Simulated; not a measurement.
**Single-point calculation of C₄H₁₀F₃GeN**

- system: C₄H₁₀F₃GeN, SMILES CC(C)(C)[NH][Ge]([F])([F])[F]
- method: RKS revPBE-d4/aug-pcseg-2

The geometry comes from this level: PBE0-D4/def2-TZVP.

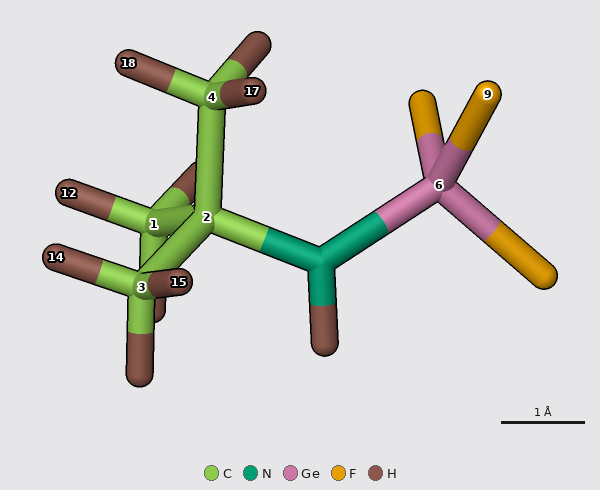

Fig. 1: The input geometry (stick view, seen at a tilt; atoms are numbered from 1 in the order of the input). Sticks mark near contacts. Bond lengths as drawn: C–C 1.52 to 1.53 Å, C–H 1.09 to 1.10 Å, C–N 1.47 Å, F–Ge 1.71 to 1.72 Å, Ge–N 1.78 Å and H–N 1.01 Å.

**Input**
```yaml
crystal:
  periodic: [false, false, false]
  atoms:
    - {symbol: C, position_ang: [0.309150, -0.981896, -1.329911]}
    - {symbol: C, position_ang: [0.475717, -0.208378, -0.024401]}
    - {symbol: C, position_ang: [1.954688, 0.001206, 0.277834]}
    - {symbol: C, position_ang: [-0.186520, -0.963246, 1.119274]}
    - {symbol: N, position_ang: [-0.140967, 1.123884, -0.120626]}
    - {symbol: Ge, position_ang: [-1.879276, 1.433175, 0.103482]}
    - {symbol: F, position_ang: [-2.250381, 2.965270, -0.558198]}
    - {symbol: F, position_ang: [-2.964164, 0.308463, -0.607435]}
    - {symbol: F, position_ang: [-2.365410, 1.470829, 1.740795]}
    - {symbol: H, position_ang: [0.762644, -0.436447, -2.162019]}
    - {symbol: H, position_ang: [-0.748466, -1.134396, -1.557102]}
    - {symbol: H, position_ang: [0.791401, -1.960554, -1.268191]}
    - {symbol: H, position_ang: [2.437224, 0.571363, -0.521132]}
    - {symbol: H, position_ang: [2.469538, -0.958473, 0.359566]}
    - {symbol: H, position_ang: [2.080767, 0.548698, 1.213400]}
    - {symbol: H, position_ang: [-1.246839, -1.149871, 0.916481]}
    - {symbol: H, position_ang: [-0.102951, -0.408173, 2.055516]}
    - {symbol: H, position_ang: [0.287432, -1.937271, 1.250099]}
    - {symbol: H, position_ang: [0.274515, 1.711318, -0.830935]}
basis:
  gaussian: {orbitals: aug-pcseg-2}
hamiltonian: {xc: {name: revPBE}, dispersion: d4}
charge: 1
output: {forces: true}
```

Run as:
```bash
dft run in.yaml --threads 4 --pin off --events-out ev --progress --plain --max-ram 66560MiB --backend cuda --devices 0, --max-vram 37GiB
```

**The program's output**
```
Error: YAML parse error: error: line 26 column 1: unknown field `charge`, expected one of crystal, accuracy, basis, kpoints, hamiltonian, magnetization, projection, total_charge, correlation, batch, efield, external_charges, scf, relax, neb, saddle, md, ramp, phonons, dielectric, real_time, elastic, magnetic_configurations, gw, evaluate, workflow, output, checkpoint, execution
  --> <input>:26:1
   |
24 |   gaussian: {orbitals: aug-pcseg-2}
25 | hamiltonian: {xc: {name: revPBE}, dispersion: d4}
26 | charge: 1
   | ^ unknown field `charge`, expected one of crystal, accuracy, basis, kpoints, hamiltonian, magnetization, projection, total_charge, correlation, batch, efield, external_charges, scf, relax, neb, saddle, md, ramp, phonons, dielectric, real_time, elastic, magnetic_configurations, gw, evaluate, workflow, output, checkpoint, execution
27 | output: {forces: true}
   |
```

**What the run reported**

| quantity | value |
| --- | --- |
| outcome | refused by the program |
| hardware | 4 CPU threads, shared host |

**Diagnosis**

The input was spoiled on purpose: key. The program refused the input: “YAML parse error: error: line 26 column 1: unknown field `charge`, expected one of crystal, accuracy, basis, kpoints, hamiltonian, magnetization, projection, total_charge, correlation, batch, efield, external_charges, scf, relax, neb, saddle, md, ramp, phonons, dielectric, real_time, elastic, magnetic_configurations, …”

Time and hardware: the run behind this (19 atoms in its input) lasted 0.05 s of wall time on one NVIDIA H100 GPU, with 4 threads of AMD EPYC 7R13. The machine and GPU were shared, and the program was a development build.
